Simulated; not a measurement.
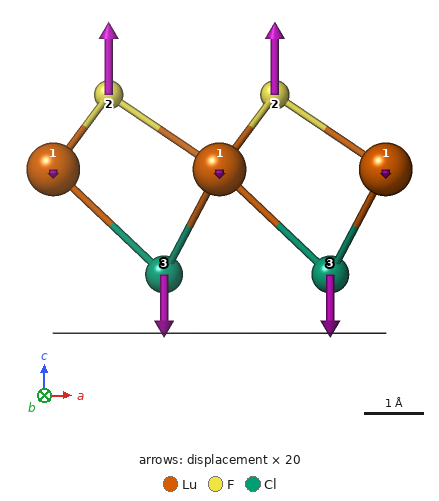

A relaxation of a slab of composition LuClF. The starting structure is drawn; purple arrows show the displacements, magnified 20 times.

The picture is a ball-and-stick view of the 2 × 2 repeat of the cell, outlined in the plane, without the vacuum, seen along the b axis.

These are results of an electronic-structure code, DFT PBE+D3(BJ), scalar-relativistic, plane waves, PAW, not measurements. (plane-wave cutoff 420 eV; k-point mesh 15 × 15 × 1; occupations gaussian; smearing width 0.1 eV; no spin polarisation; atoms relaxed in a fixed cell; force threshold 0.01 eV/Å; at most 40 steps)

**Describe the change and its energy.**

After 2 accepted moves (3 points after the start) the energy has fallen by 29.0 meV per cell of the calculation. The largest force component goes from 0.6 to 0.0046 eV/Å. 1 step only repeated the SCF at the same geometry. F2 moves most relative to the layer's centre: 0.062 Å along the normal (+c). Largest moves by element: F 0.062 Å, Cl 0.054 Å, Lu 0.008 Å. The cell doesn't change. Among the contacts that change: Lu1–F2 2.276 → 2.316 Å, Lu1–Cl3 2.601 → 2.633 Å. Bond angles that change, for instance: Lu1–F2–Lu1 91.8° → 89.8°, F2–Lu1–F2 91.8° → 89.8°. The run took 16 s on 4 threads of Intel(R) Xeon(R) 6975P-C (Granite Rapids), on a shared host, peak memory 0.71 GiB.

Limits of the set-up: the cell has an odd number of electrons but was run without spin polarisation.
